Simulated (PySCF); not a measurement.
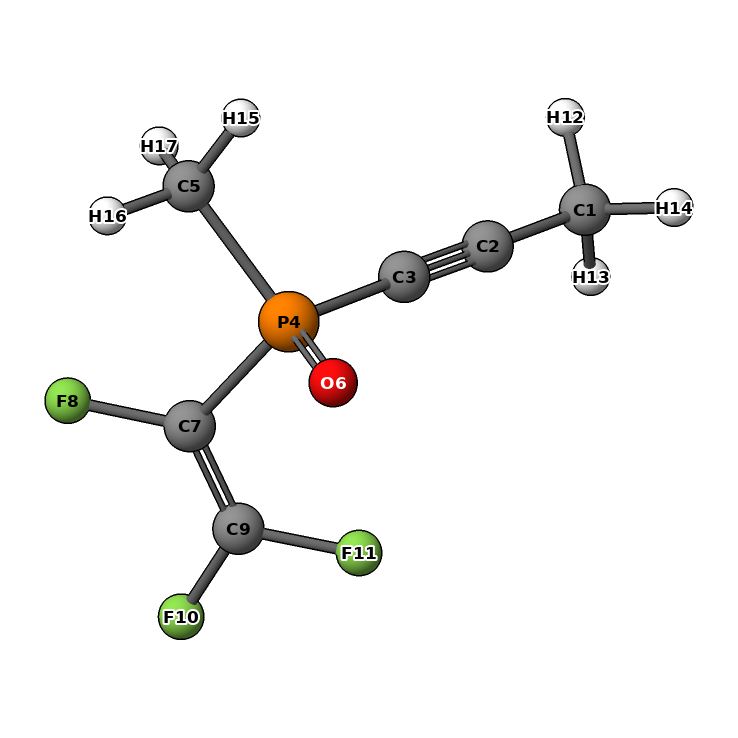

The questions are on isotropic NMR shieldings of the H atoms. Computed geometry: GFN2-xTB optimisation. No frequency run is at hand to confirm it as a minimum. Properties computed with GIAO PBE0/pcSseg-1 NMR shielding, non-relativistic, gas phase (PySCF 2.14.0).

Give the isotropic NMR shieldings of the H atoms atom by atom.

```json
{"atom": "H12", "σ (ppm)": "29.62"}
{"atom": "H13", "σ (ppm)": "29.57"}
{"atom": "H14", "σ (ppm)": "29.48"}
{"atom": "H15", "σ (ppm)": "29.88"}
{"atom": "H16", "σ (ppm)": "29.79"}
{"atom": "H17", "σ (ppm)": "30.44"}
```

The geometry is semi-empirical. Around P such bond lengths and angles can be off by a tenth of an ångström or more and by several degrees, and values that hang on the shape move with them.

Run time: the PBE0/pcSseg-1 NMR shielding run behind this (17 atoms in its input) took 2.2 min of wall time on one thread (processor not recorded).
